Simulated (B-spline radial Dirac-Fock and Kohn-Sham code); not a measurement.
Neutral Th. Method: a Dirac–Hartree–Slater potential; 1 + βP₂(cos θ) + (δ + γ cos²θ) sin θ cos φ with E1 and E1–E2 terms (computed with a radial B-spline solver). Open shells are averaged over j.

What should this plot look like? Angular distribution of photoelectrons from M3 (3p3/2) in the plane of the polarisation E (up) and the photon direction k (right), relative to an isotropic one.

At 8.63 keV, β = 1.649, γ = −0.042 and δ = 0.023. At 13.7 keV, β = 1.723, γ = 0.506 and δ = 0.042. At 13.7 keV the emission 45° forward of E is 1.3 times that 45° backward, and the lobe peaks 6.0° from E towards k.

The result:

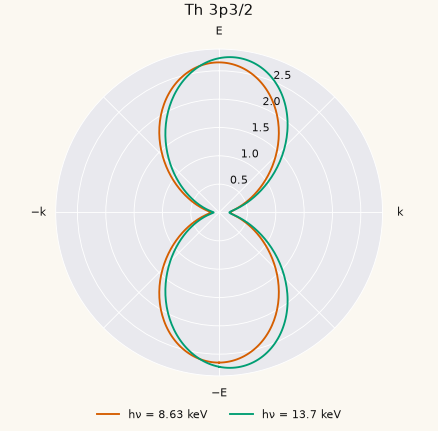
